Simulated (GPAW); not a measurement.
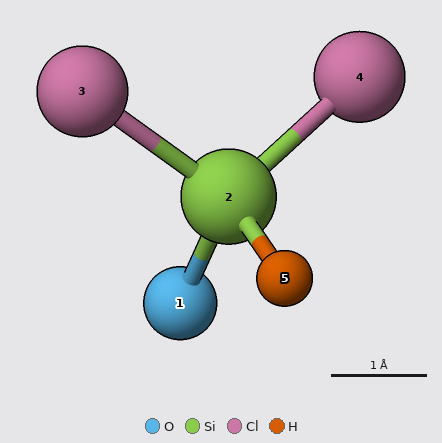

Figure 1. The input geometry (ball-and-stick view, seen at a tilt; atoms are numbered from 1 in the order of the input). Bond lengths as drawn: Cl–Si 2.03 Å, H–Si 1.48 Å and O–Si 1.65 Å.

## SiHCl$_{2}$O: property calculation

The run: property calculation of SiHCl$_{2}$O, multiplicity 2, SMILES [O][SiH](Cl)Cl. Method and program: PBE/real-space grid, UKS, scalar-relativistic datasets (GPAW 26.7.0).

The geometry comes from this level: PBE0-D4/def2-TZVP.

## Input (sp.py)
```python
import numpy as np
from ase import Atoms
from ase.units import Bohr, Debye
from gpaw import GPAW

positions_bohr = np.array(
              [[  0.174044,  -1.358713,   2.866904],
               [  0.159304,  -0.075589,   0.028157],
               [ -0.989650,   3.580275,   0.114895],
               [ -2.101564,  -1.995740,  -2.399574],
               [  2.851975,  -0.289317,  -0.688427]])
molecule = Atoms(['O', 'Si', 'Cl', 'Cl', 'H'], positions=positions_bohr * Bohr)
molecule.center(vacuum=4.5)
molecule.set_initial_magnetic_moments([0.25, 0.25, 0.25, 0.25, 0.0])

calculator = GPAW(mode='fd',
                  xc='PBE',
                  maxiter=150,
                  h=0.18,
                  occupations={'name': 'fermi-dirac', 'width': 0.0, 'fixmagmom': True},
                  symmetry='off',
                  txt='-')
molecule.calc = calculator

energy = molecule.get_potential_energy()
print(f'Energy = {energy:.5f} eV')
forces = molecule.get_forces()
print('Forces (eV/Ang)')
for symbol, f in zip(molecule.symbols, forces):
    print(f'{symbol:2} {f[0]:9.4f} {f[1]:9.4f} {f[2]:9.4f}')
dipole = molecule.get_dipole_moment() / Debye
print(f'Dipole = {np.linalg.norm(dipole):.3f} D')
print('Moments:', molecule.get_magnetic_moments().round(3))
```

Machine: 1 thread of Arm Neoverse V1, 24 GiB of memory available, shared host.

Run as:
```bash
OMP_NUM_THREADS=1 python sp.py
```

## The program's output
```
__  _  _
 | _ |_)|_||  |
 |__||  | ||/\| - 26.7.0

units:  Angstrom and eV
cores:  1
OpenMP: False

Versions:
  Python: 3.12.14
  ASE:    3.29.0
  Numpy:  2.5.5
  Scipy:  1.18.1
  Libxc:  7.0.0

        _gpaw.cpython-312-aarch64-linux-gnu.so

Input parameters:
  mode=FD(),
  h=0.18,
  maxiter=150,
  occupations=Occupations(name='fermi-dirac', width=0.0, fixmagmom=True),
  symmetry=Symmetry(point_group=False, time_reversal=False),
  xc=XC(name='PBE')

Diagonalizing LCAO Hamiltonian
Converting LCAO to fd mode
        .----------------------------.
       /|                            |
      / |                            |
     /  |                            |
    /   |                            |
   /    |                            |
  /     |                            |
 *      |                            |
 |      |                            |
 |      |                            |
 |      |         Ol                 |
 |      |         Si  H              |
 |      |                            |
 |      |      Cl                    |
 |      .----------------------------.
 |     /                            /
 |    /                            /
 |   /                            /
 |  /                            /
 | /                            /
 |/                            /
 *----------------------------*

Atoms  # Å, Bohr magnetons
|   | symbol |        x |        y |        z |    initial magnetic moments |
|---|--------|----------|----------|----------|-----------------------------|
| 0 |      O | 5.704200 | 4.837100 | 7.286900 | ( 0.0000,  0.0000,  0.2500) |
| 1 |     Si | 5.696400 | 5.516100 | 5.784700 | ( 0.0000,  0.0000,  0.2500) |
| 2 |     Cl | 5.088400 | 7.450700 | 5.830600 | ( 0.0000,  0.0000,  0.2500) |
| 3 |     Cl | 4.500000 | 4.500000 | 4.500000 | ( 0.0000,  0.0000,  0.2500) |
| 4 |      H | 7.121300 | 5.403000 | 5.405500 | ( 0.0000,  0.0000,  0.0000) |

Unit cell  # Å
| periodic |         x |         y |         z |   lengths |    angles |
|----------|-----------|-----------|-----------|-----------|-----------|
|       no | 11.621300 |  0.000000 |  0.000000 | 11.621300 | 90.000000 |
|       no |  0.000000 | 11.950700 |  0.000000 | 11.950700 | 90.000000 |
|       no |  0.000000 |  0.000000 | 11.786900 | 11.786900 | 90.000000 |

Number of symmetries: 1
Symmetry operations  # r_c * U_cc + t_c -> r_c
|   | kind |            matrix            |
|---|------|------------------------------|
| 0 |  E   |  1, 0, 0,  0, 1, 0,  0, 0, 1 |

BZ-sampling:
  Number of BZ points: 1
  Number of IBZ points: 1

  Monkhorst-Pack size: [1, 1, 1]
  Monkhorst-Pack shift: [0, 0, 0]

K-points  # in reciprocal-cell coordinates
|   |                                coordinates |     weight |
|---|--------------------------------------------|------------|
| 0 | (  0.00000000,   0.00000000,   0.00000000) | 1.00000000 |

Uniform wave function grid shape: (np.int64(63), np.int64(67), np.int64(63))
Spin-components: 2 (collinear spins)
Bands:           17
Projectors:      23
Spin-degeneracy: 1
Datatype:        float64

  Storage: CPU
  Wave functions: 72_331_056 bytes (72_331_056 per core)

Parallelization:
  kpt:    1
  domain: 1
  band:   1

Density:
  Valence electrons: 25.0
  Components: 2
  Grid points: [64 68 64]
  Charge: 0.0  # |e|

Potential:
  Grid points: [64 68 64]

species:
  O:
    name:    Oxygen
    Z:       8.0
    valence: 6
    core:    2
    charge:  0.0  # [|e|]
    file:    O.PBE.gz
    compensation charges:
      type: gauss
      rc: 0.21  # [Å]
      lmax: 2
    cutoffs:
      filter: 1.17  # [Å]
      core: 0.83  # [Å]
    projectors
    | kind |    occ | energy [eV] | rcut [Å] |
    |------|--------|-------------|----------|
    |   2s |  2.000 |     -23.961 |    0.688 |
    |   2p |  4.000 |      -9.029 |    0.598 |
    |    s |        |       3.251 |    0.688 |
    |    p |        |      18.182 |    0.598 |
    |    d |        |       0.000 |    0.619 |

    Using partial waves for O as LCAO basis

  Si:
    name:    Silicon
    Z:       14.0
    valence: 4
    core:    10
    charge:  0.0  # [|e|]
    file:    Si.PBE.gz
    compensation charges:
      type: gauss
      rc: 0.33  # [Å]
      lmax: 2
    cutoffs:
      filter: 1.86  # [Å]
      core: 2.06  # [Å]
    projectors
    | kind |    occ | energy [eV] | rcut [Å] |
    |------|--------|-------------|----------|
    |   3s |  2.000 |     -10.812 |    1.058 |
    |   3p |  2.000 |      -4.081 |    1.058 |
    |    s |        |      16.399 |    1.058 |
    |    p |        |      23.130 |    1.058 |
    |    d |        |       0.000 |    1.058 |

    Using partial waves for Si as LCAO basis

  Cl:
    name:    Chlorine
    Z:       17.0
    valence: 7
    core:    10
    charge:  0.0  # [|e|]
    file:    Cl.PBE.gz
    compensation charges:
      type: gauss
      rc: 0.25  # [Å]
      lmax: 2
    cutoffs:
      filter: 1.40  # [Å]
      core: 1.49  # [Å]
    projectors
    | kind |    occ | energy [eV] | rcut [Å] |
    |------|--------|-------------|----------|
    |   3s |  2.000 |     -20.689 |    0.794 |
    |   3p |  5.000 |      -8.594 |    0.794 |
    |    s |        |       6.523 |    0.794 |
    |    p |        |      18.617 |    0.794 |
    |    d |        |       0.000 |    0.794 |

    Using partial waves for Cl as LCAO basis

  H:
    name:    Hydrogen
    Z:       1.0
    valence: 1
    core:    0
    charge:  0.0  # [|e|]
    file:    H.PBE.gz
    compensation charges:
      type: gauss
      rc: 0.15  # [Å]
      lmax: 2
    cutoffs:
      filter: 0.85  # [Å]
      core: 0.53  # [Å]
    projectors
    | kind |    occ | energy [eV] | rcut [Å] |
    |------|--------|-------------|----------|
    |   1s |  1.000 |      -6.494 |    0.476 |
    |    s |        |      20.717 |    0.476 |
    |    p |        |       0.000 |    0.476 |

    Using partial waves for H as LCAO basis

Reference energy: -35049.585505  # eV

eigensolver:
  PPCG
  Converge bands: occupied
  niter=2

density mixing:
  MSR1-Mixer
  Pratt-step length: 0.05
  Maximum mixing coefficient: 0.75
  Old densities: 10
  SVD Regularization: 0.005
  Good broyden scale: 1.0
  Trust region scale: 1.0
  Backstep threshold: 4.0
  History deletion threshold: 6.0
  Fourier metric: weight=20.0, sigma=0.015

occupation numbers:
  Fixed magnetic moment: 1.000
  # Zero width

FastPoissonSolver using
    Stencil: 6*3+1=19 point O(h^6) finite-difference Laplacian
    FFT axes: []
    FST axes: [np.int64(0), np.int64(2), np.int64(1)]

xc functional:
  name: PBE with 2 nearest neighbor stencil
interpolation: tri-quintic # 5. degree polynomial

Initialization done in: 10.833 s

convergence criteria:
- Maximum [total energy] change in last 3 cyles: 0.0005 eV / valence electron
- Maximum integral of absolute [dens]ity change: 0.0001 electrons / valence electron
- Maximum integral of absolute [eigenst]ate change: 4e-08 eV^2 / valence electron
maximum number of iterations: 150

SCF iterations
|iter     |     time |      energy | eigst |  dens |  magmom |
|---------|----------|-------------|-------|-------|---------|
|iter:   1| 00:00:17 |  -22.794233 | +0.88 |       |  +0.9972|
|iter:   2| 00:00:20 |  -21.706065 | -0.08 | -0.72 |  +0.9973|
|iter:   3| 00:00:23 |  -21.423361 | +0.15 | -0.78 |  +0.9983|
|iter:   4| 00:00:26 |  -20.788204 | -0.06 | -0.84 |  +0.9986|
|iter:   5| 00:00:28 |  -20.957055 | -0.13 | -0.97 |  +0.9994|
|iter:   6| 00:00:31 |  -20.827083 | -0.50 | -0.92 |  +0.9997|
|iter:   7| 00:00:34 |  -20.910405 | -0.96 | -1.34 |  +0.9999|
|iter:   8| 00:00:38 |  -20.899152 | -1.57 | -1.43 |  +1.0000|
|iter:   9| 00:00:41 |  -20.888424 | -1.82 | -1.60 |  +1.0000|
|iter:  10| 00:00:44 |  -20.878480 | -1.54 | -1.71 |  +1.0000|
|iter:  11| 00:00:47 |  -20.882256c| -2.09 | -1.99 |  +1.0000|
|iter:  12| 00:00:50 |  -20.882917c| -3.12 | -1.97 |  +1.0000|
|iter:  13| 00:00:53 |  -20.880406c| -2.36 | -2.08 |  +1.0000|
|iter:  14| 00:00:56 |  -20.880258c| -2.26 | -2.38 |  +1.0000|
|iter:  15| 00:00:59 |  -20.880168c| -3.39 | -2.62 |  +1.0000|
|iter:  16| 00:01:02 |  -20.880169c| -3.86 | -3.33 |  +1.0000|
|iter:  17| 00:01:05 |  -20.880170c| -5.26 | -3.86 |  +1.0000|
|iter:  18| 00:01:08 |  -20.880171c| -5.71 | -4.20c|  +1.0000|
|iter:  19| 00:01:11 |  -20.880171c| -6.45 | -4.50c|  +1.0000|
|iter:  20| 00:01:14 |  -20.880171c| -6.38 | -4.62c|  +1.0000|
|iter:  21| 00:01:17 |  -20.880171c| -6.32 | -4.60c|  +1.0000|
|iter:  22| 00:01:19 |  -20.880171c| -6.54 | -4.74c|  +1.0000|
|iter:  23| 00:01:22 |  -20.880171c| -7.27 | -5.05c|  +1.0000|
|iter:  24| 00:01:24 |  -20.880171c| -7.72c| -5.48c|  +1.0000|

Converged in 24 steps
SCF loop duration: 73.348 s (3.056 s/step)
Energy contributions relative to reference atoms: (reference = -35049.585505)

Energy contributions:
  Kinetic:          26.290035
  Coulomb:         -27.118873
  Zero:              0.766839
  External:          0.000000
  Xc:              -20.818172
  Entropy:           0.000000
  Spinorbit:         0.000000
  ----------------------------
  Free energy:     -20.880171
  Extrapolated:    -20.880171

dipole moment: (0.144451, 0.079421, -0.234487)  # |e|*Ang

Total magnetic moment: (0.000000, 0.000000, 1.000000)

Local magnetic moments
|        x |        y |        z |
|----------|----------|----------|
| 0.000000 | 0.000000 | 0.476488 |  # O    0
| 0.000000 | 0.000000 | 0.001628 |  # Si   1
| 0.000000 | 0.000000 | 0.010007 |  # Cl   2
| 0.000000 | 0.000000 | 0.008913 |  # Cl   3
| 0.000000 | 0.000000 | 0.035376 |  # H    4

Fermi levels: -4.191, -7.505
Eigenvalues  # (at kpt = [0.000, 0.000, 0.000])
| band index |      eig [eV] | occ [0-1] |      eig [eV] | occ [0-1] |
|------------|---------------|-----------|---------------|-----------|
|          0 |       -25.171 |     1.000 |       -23.879 |     1.000 |
|        ... |               |           |               |           |
|          5 |       -10.905 |     1.000 |       -10.792 |     1.000 |
|          6 |       -10.494 |     1.000 |       -10.109 |     1.000 |
|          7 |        -9.659 |     1.000 |        -8.944 |     1.000 |
|          8 |        -8.979 |     1.000 |        -8.814 |     1.000 |
|          9 |        -8.916 |     1.000 |        -8.455 |     1.000 |
|         10 |        -8.548 |     1.000 |        -8.427 |     1.000 |
|         11 |        -8.488 |     1.000 |        -7.799 |     1.000 |
|         12 |        -8.068 |     1.000 |        -7.210 |     0.000 |
|         13 |        -1.173 |     0.000 |        -1.070 |     0.000 |
|         14 |        -0.671 |     0.000 |        -0.552 |     0.000 |
|         15 |        -0.483 |     0.000 |        -0.437 |     0.000 |
|         16 |        -0.220 |     0.000 |        -0.143 |     0.000 |

Gap: 6.037 eV
Transition (v -> c):
  (s=1, k=0, n=12, [0.00, 0.00, 0.00]) -> (s=0, k=0, n=13, [0.00, 0.00, 0.00])
No difference between direct/indirect transitions
vacuum-level: 0.000  # V
Energy = -20.88017 eV

Forces  # eV/Ang
|        x |        y |        z |
|----------|----------|----------|
|  0.20936 | -0.09258 |  0.10755 |  # O    0
| -0.22514 | -0.07879 |  0.25992 |  # Si   1
| -0.08696 |  0.42953 | -0.03682 |  # Cl   2
| -0.22475 | -0.22133 | -0.33919 |  # Cl   3
|  0.34977 | -0.05360 | -0.04821 |  # H    4

Force computation time: 0.126  # s
Forces (eV/Ang)
O     0.2094   -0.0926    0.1075
Si   -0.2251   -0.0788    0.2599
Cl   -0.0870    0.4295   -0.0368
Cl   -0.2248   -0.2213   -0.3392
H     0.3498   -0.0536   -0.0482
Dipole = 1.377 D
Moments: [0.476 0.002 0.01  0.009 0.035]
```

## Results in brief

| quantity | value |
| --- | --- |
| outcome | converged |
| energy relative to the program's reference atoms | −20.8802 eV |
| largest force | 0.463 eV/Å |
| dipole moment | 1.38 D |
| wall time | 85 s |
| peak memory | 0.98 GiB |
